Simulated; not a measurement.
## Single-point calculation, with input and output: CH₂F₂OSi

The run: single-point calculation of CH₂F₂OSi, SMILES O=[Si].FCF. Method and program: B3LYP/pcseg-1, RKS.

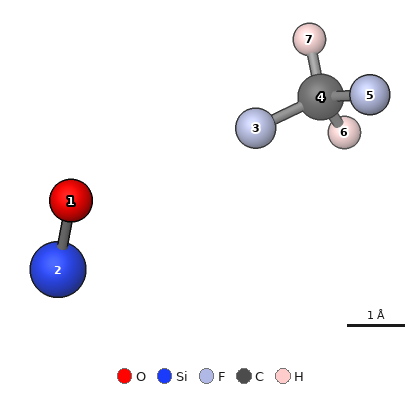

Fig. 1: The input geometry (ball-and-stick view, seen at a tilt; atoms are numbered from 1 in the order of the input).

## The input
```yaml
crystal:
  periodic: [false, false, false]
  atoms:
    - symbol: O
      position_ang: [-0.640700, 0.231500, -0.324000]
    - symbol: Si
      position_ang: [0.640700, -0.231500, 0.324000]
    - symbol: F
      position_ang: [0.810060, 3.906270, -1.408320]
    - symbol: C
      position_ang: [1.001270, 5.199490, -1.751000]
    - symbol: F
      position_ang: [0.073840, 5.954480, -1.121490]
    - symbol: H
      position_ang: [1.994520, 5.509480, -1.414950]
    - symbol: H
      position_ang: [0.863850, 5.301390, -2.831070]
basis:
  gaussian:
    orbitals: pcseg-1.json
hamiltonian:
  xc: {name: B3LYP}
```

Machine: 1 thread of Intel Xeon @ 2.50GHz (Skylake/Cascade Lake), 189 GiB of memory available, shared host.

Run as:
```bash
dft run run.yaml --threads 1 --pin off --max-ram 2610MiB --events-out events.jsonl --progress --plain --runs-dir runs
```

## Log
```
Functional definition: B3LYP
  name "B3LYP"
  parameter a0 = 0.2
  parameter ax = 0.72
  parameter ac = 0.81
  exchange = (1 - a0 - ax)*slater_x + ax*b88_x + a0*exact_x
  correlation = (1 - ac)*vwn_rpa_c + ac*lyp_c
812 factors; integrals over basis functions are off by at most 1.1e-3 eV
mean field evaluation 1: about -16415.5624 eV, gradient 7.4e1 eV
mean field evaluation 2: about -16316.9972 eV, gradient 1.8e2 eV
mean field evaluation 4: about -16425.6785 eV, gradient 1.7e1 eV
mean field evaluation 8: about -16426.2501 eV, gradient 7.8e-1 eV
mean field evaluation 16: about -16426.2516 eV, gradient 2.4e-5 eV
mean field -16426.25159514 eV, -603.6536120083 hartree, gradient 2.6e-5 eV, S^2 0.000000; 0 other end points of the search recorded, 0 dependent functions left out
reference -16426.25186743 eV, -603.6536220145 hartree; 24, 24 occupied and 60, 60 virtual orbitals, 812 factors
Total energy: -16426.25186743 eV, -603.6536220145 hartree
```

## Results in brief

```tsv
quantity	value
outcome	converged
total energy	−603.653622 hartree
basis functions	84
SCF solution under orbital rotations	stable
wall time	3.6 s
peak memory	0.15 GiB
```
